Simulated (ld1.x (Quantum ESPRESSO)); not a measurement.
# A PAW potential for Dy, from input to tests

Aim: build the potential from the settings below, then test how well it stands in for the atom: other configurations, scattering, ghost states and the plane-wave cutoff that it needs.

Program: ld1.x (Quantum ESPRESSO) 7.5. Reference atom: PW91, scalar-relativistic, spherical and spin-unpolarised. All values are calculated.

## (1) Settings

The settings as typed:

```
element                 : dysprosium (Dy, Z = 66)
type                    : PAW
frozen core             : [Kr]
valence charge          : 30
reference configuration : 4d10 4f10 5s2 5p6 5d0 6s2 6p0
partial waves           : 5s (bound): rcut 1.95, rcutus 2.15 bohr; 6s (bound): rcut 1.95, rcutus 2.15 bohr; 5p (bound): rcut 2.05, rcutus 2.55 bohr; 6p (bound, empty): rcut 2.05, rcutus 2.55 bohr; 4d (bound): rcut 1.00, rcutus 1.10 bohr; 5d (bound, empty): rcut 1.00, rcutus 1.10 bohr; 4f (bound): rcut 1.50, rcutus 1.60 bohr; 4f channel at -0.19 Ry: rcut 1.50, rcutus 1.60 bohr
local potential         : all-electron potential smoothed inside 1.70 bohr (lloc = -2)
core correction         : Bessel-smoothed model core inside 0.75 bohr
augmentation charge     : BESSEL, radius 1.00 bohr
```

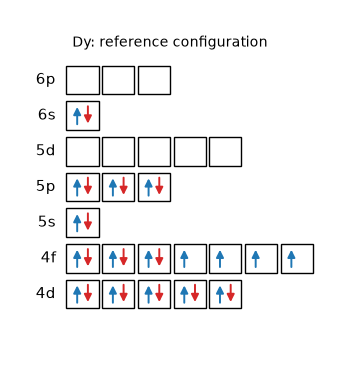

The outer shells as boxes. The arrows follow Hund's rule for the drawing; the calculation itself is spin-unpolarised.

An earlier all-electron run gives the scale for the radii.

All-electron outer shells of the reference configuration (PW91, scalar-relativistic, ld1.x):

| shell | level (eV) | outermost node (bohr) | outermost maximum (bohr) |
| --- | --- | --- | --- |
| 4s | -393.40 | 0.28 | 0.50 |
| 4p | -291.62 | 0.28 | 0.51 |
| 4d | -153.05 | 0.26 | 0.53 |
| 5s | -48.98 | 0.63 | 1.16 |
| 5p | -25.40 | 0.67 | 1.33 |
| 6s | -3.78 | 1.57 | 3.44 |
| 4f | -3.17 | – | 0.54 |
| 5d | -1.21 | 0.76 | 2.11 |
| 6p | -1.19 | 1.93 | 4.76 |

## (2) The generation run

Input file Dy.in:

```
 &input
   title='Dy', zed=66., rel=1, dft='PW91', iswitch=3,
   config='[Xe] 4f10 5d0 6s2 6p0',
   nld=4, rlderiv=2.75, eminld=-13.0, emaxld=5.0, deld=0.04
 /
 &inputp
   pseudotype=3, lpaw=.true., tm=.true., lloc=-2, rcloc=1.70,
   nlcc=.true., new_core_ps=.true., rcore=0.75,
   which_augfun='BESSEL', rmatch_augfun=1.00,
   file_pseudopw='Dy.UPF', file_wfcaegen='ae.wfc', file_wfcncgen='nc.wfc', file_beta='beta', file_chi='chi', file_wfcusgen='us.wfc'
 /
8
5S  1  0   2.00   0.00  1.95  2.15  0.0
6S  2  0   2.00   0.00  1.95  2.15  0.0
5P  2  1   6.00   0.00  2.05  2.55  0.0
6P  3  1   0.00   0.00  2.05  2.55  0.0
4D  3  2  10.00   0.00  1.00  1.10  0.0
5D  4  2   0.00   0.00  1.00  1.10  0.0
4F  4  3  10.00   0.00  1.50  1.60  0.0
4F  4  3   0.00  -0.19  1.50  1.60  0.0
 &test
   configts(1)='4d10 4f10 5s2 5p6 5d0 6s2 6p0'
 /
```

On the command line:

```sh
$ ld1.x < Dy.in > Dy.out
```

What the program wrote to Dy.out (without the banner and most projector matrices):

```text
     Program LD1 v.7.5
     --------------------------- All-electron run ----------------------------

     Dy
     scalar relativistic calculation

     atomic number is 66.00
     dft =PW91   lsd =0 sic =0 latt =0  beta=0.20 tr2=1.0E-14
     Exchange-correlation= PW91
                           (   1   4   2   2   0   0   0)
     mesh =1265 r(mesh) = 100.51885 a.u. xmin = -7.00 dx = 0.01250
     1 Ry =  13.60569312 eV, c = 137.03599908

     n l     nl                  e(Ry)          e(Ha)          e(eV)
     1 0     1S 1( 2.00)     -3944.5175     -1972.2587    -53667.8945
     2 0     2S 1( 2.00)      -656.8570      -328.4285     -8936.9954
     2 1     2P 1( 6.00)      -582.8064      -291.4032     -7929.4856
     3 0     3S 1( 2.00)      -146.2065       -73.1032     -1989.2401
     3 1     3P 1( 6.00)      -123.4781       -61.7391     -1680.0057
     4 0     4S 1( 2.00)       -28.9147       -14.4573      -393.4045
     4 1     4P 1( 6.00)       -21.4334       -10.7167      -291.6166
     3 2     3D 1(10.00)       -94.2601       -47.1300     -1282.4738
     5 0     5S 1( 2.00)        -3.5996        -1.7998       -48.9745
     5 1     5P 1( 6.00)        -1.8666        -0.9333       -25.3966
     4 2     4D 1(10.00)       -11.2492        -5.6246      -153.0532
     4 3     4F 1(10.00)        -0.2327        -0.1164        -3.1663
     5 2     5D 1( 0.00)        -0.0893        -0.0446        -1.2149
     6 0     6S 1( 2.00)        -0.2781        -0.1390        -3.7837
     6 1     6P 1( 0.00)        -0.0876        -0.0438        -1.1919

     final scf error:  4.2E-15 reached in  42 iterations

     Etot =  -24317.261808 Ry,  -12158.630904 Ha, -330853.201751 eV

     Ekin =   26237.542684 Ry,   13118.771342 Ha,  356979.954057 eV
     Encl =  -59509.531277 Ry,  -29754.765639 Ha, -809668.420451 eV
     Eh   =    9483.484407 Ry,    4741.742204 Ha,  129029.378579 eV
     Exc  =    -528.757622 Ry,    -264.378811 Ha,   -7194.113936 eV

     normalization and overlap integrals

     s(1S/1S) =  1.000000  <r> =   0.0211  <r2> =    0.0006  r(max) =   0.0134
     s(2S/2S) =  1.000000  <r> =   0.0898  <r2> =    0.0095  r(max) =   0.0760
     s(2P/2P) =  1.000000  <r> =   0.0794  <r2> =    0.0077  r(max) =   0.0614
     s(3S/3S) =  1.000000  <r> =   0.2345  <r2> =    0.0628  r(max) =   0.2145
     s(3P/3P) =  1.000000  <r> =   0.2334  <r2> =    0.0631  r(max) =   0.2118
     s(4S/4S) =  1.000000  <r> =   0.5299  <r2> =    0.3169  r(max) =   0.4955
     s(4P/4P) =  1.000000  <r> =   0.5616  <r2> =    0.3588  r(max) =   0.5145
     s(3D/3D) =  1.000000  <r> =   0.2121  <r2> =    0.0528  r(max) =   0.1734
     s(5S/5S) =  1.000000  <r> =   1.3010  <r2> =    1.9076  r(max) =   1.1593
     s(5P/5P) =  1.000000  <r> =   1.5469  <r2> =    2.7311  r(max) =   1.3302
     s(4D/4D) =  1.000000  <r> =   0.6097  <r2> =    0.4317  r(max) =   0.5341
     s(4F/4F) =  1.000000  <r> =   0.8815  <r2> =    1.0924  r(max) =   0.5408
     s(5D/5D) =  1.000000  <r> =   3.5178  <r2> =   16.1062  r(max) =   2.1124
     s(6S/6S) =  1.000000  <r> =   4.1054  <r2> =   19.2491  r(max) =   3.4396
     s(6P/6P) =  1.000000  <r> =   5.9872  <r2> =   41.4143  r(max) =   4.7605

     ------------------------ End of All-electron run ------------------------

     --------------------- Generating PAW atomic setup --------------------

      Generating local potential from pseudized AE potential:
      Matching radius rcloc =   1.7000
      Enforcing V''(0)=0 (lloc=-2)

      Local pseudo, rcloc= 1.708 Estimated cut-off energy=    10.92 Ry

      Computing core charge for nlcc:

       r > 0.76 : true rho core
      Core charge pseudized with two Bessel functions
      Integrated core pseudo-charge :  13.09
      Wfc-us  5S rcutus= 2.139  Estimated cut-off energy=    12.10 Ry
      Wfc-us  6S rcutus= 2.139  Estimated cut-off energy=    24.42 Ry
      Wfc-us  5P rcutus= 2.548  Estimated cut-off energy=    13.20 Ry
      Wfc-us  6P rcutus= 2.548  Estimated cut-off energy=    24.54 Ry
      Wfc-us  4D rcutus= 1.089  Estimated cut-off energy=   104.19 Ry
      Wfc-us  5D rcutus= 1.089  Estimated cut-off energy=    83.51 Ry
      Wfc-us  4F rcutus= 1.585  Estimated cut-off energy=    63.60 Ry
      Wfc-us  4F rcutus= 1.585  Estimated cut-off energy=    64.26 Ry

     Required augmentation: BESSEL   radius:    1.000000
     Suggested rho cutoff for augmentation: 151.43 Ry

     Estimated PAW energy =-1371.796757 Ryd

     The PAW screened D coefficients
     3.49815     1.88924     0.00000     0.00000     0.00000     0.00000
     0.00000     0.00000
     1.88924     0.75235     0.00000     0.00000     0.00000     0.00000
     0.00000     0.00000
     0.00000     0.00000    -0.26859     0.41144     0.00000     0.00000
     0.00000     0.00000
     0.00000     0.00000     0.41144     0.12156     0.00000     0.00000
     0.00000     0.00000
     0.00000     0.00000     0.00000     0.00000   -17.44208    -0.77959
     0.00000     0.00000
     0.00000     0.00000     0.00000     0.00000    -0.77959    -0.05298
     0.00000     0.00000
     0.00000     0.00000     0.00000     0.00000     0.00000     0.00000
    -1.98648    -1.03292
     0.00000     0.00000     0.00000     0.00000     0.00000     0.00000
    -1.03292    -0.53699

     The PAW descreened D coefficients (US)
    -4.41870    -3.33961     0.00000     0.00000     0.00000     0.00000
     0.00000     0.00000
    -3.33961    -1.81916     0.00000     0.00000     0.00000     0.00000
     0.00000     0.00000
     0.00000     0.00000     6.34018    -3.27752     0.00000     0.00000
     0.00000     0.00000
     0.00000     0.00000    -3.27752    -2.65486     0.00000     0.00000
     0.00000     0.00000
     0.00000     0.00000     0.00000     0.00000   -11.81040     0.09338
     0.00000     0.00000
     0.00000     0.00000     0.00000     0.00000     0.09338     0.05964
     0.00000     0.00000
     0.00000     0.00000     0.00000     0.00000     0.00000     0.00000
     7.53435     3.98912
     0.00000     0.00000     0.00000     0.00000     0.00000     0.00000
     3.98912     2.11204

     ------------------- End of pseudopotential generation -------------------

     [... the all-electron block is printed once more ...]


     Computing logarithmic derivative in   2.76382
     Computing logarithmic derivative in   2.76382
     Computing the partial wave expansion
     R is outside the sphere for l=    0 j= 0.00
     R is outside the sphere for l=    0 j= 0.00
     R is outside the sphere for l=    1 j= 0.00
     R is outside the sphere for l=    1 j= 0.00
     R is outside the sphere for l=    2 j= 0.00
     R is outside the sphere for l=    2 j= 0.00
     R is outside the sphere for l=    3 j= 0.00
     R is outside the sphere for l=    3 j= 0.00

     ---------------------- Testing the pseudopotential ----------------------

     Dy
     scalar relativistic calculation

     atomic number is 66.00   valence charge is 30.00
     dft = SLA  PW   GGX  GGC   lsd =0 sic =0 latt =0  beta=0.20 tr2=1.0E-14
     mesh =1265 r(mesh) = 100.51885 xmin = -7.00 dx = 0.01250

     n l     nl             e AE (Ry)        e PS (Ry)    De AE-PS (Ry)
     3 2     4D   1(10.00)      -11.24920      -11.24892       -0.00029
     4 3     4F   1(10.00)       -0.23272       -0.23242       -0.00030
     1 0     5S   1( 2.00)       -3.59956       -3.59961        0.00004
     2 1     5P   1( 6.00)       -1.86661       -1.86650       -0.00012
     4 2     5D   1( 0.00)       -0.08929       -0.08931        0.00001
     2 0     6S   1( 2.00)       -0.27810       -0.27815        0.00006
     3 1     6P   1( 0.00)       -0.08760       -0.08767        0.00007

     eps = 4.2E-15  iter = 20

     Etot =  -24317.261808 Ry,  -12158.630904 Ha, -330853.201751 eV
     Etotps = -1371.796613 Ry,    -685.898306 Ha,  -18664.243739 eV

     Ekin =    1319.579924 Ry,     659.789962 Ha,   17953.799491 eV
     Encl =   -2977.569738 Ry,   -1488.784869 Ha,  -40511.900105 eV
     Ehrt =     814.951799 Ry,     407.475899 Ha,   11087.984084 eV
     Ecxc =    -528.758597 Ry,    -264.379299 Ha,   -7194.127209 eV
     (Ecc =     -44.079499 Ry,     -22.039749 Ha,    -599.732132 eV)

     ---------------------- End of pseudopotential test ----------------------
```

Run time: 7.8 s. Hardware: 1 thread, shared host. This counts the later configuration tests of the new file too.

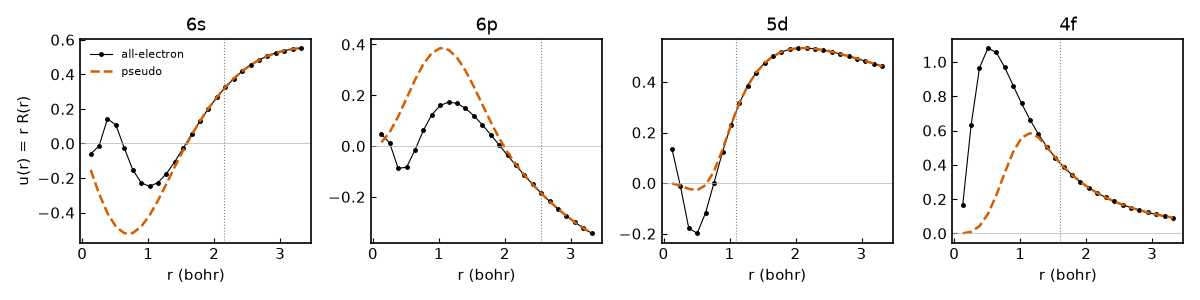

All-electron and pseudo partial waves (6s, 6p, 5d, 4f), with the matching radii dotted. The curves join 26 sampled radii, too few to resolve the innermost nodes.

(Continued in part 2 of 2.)
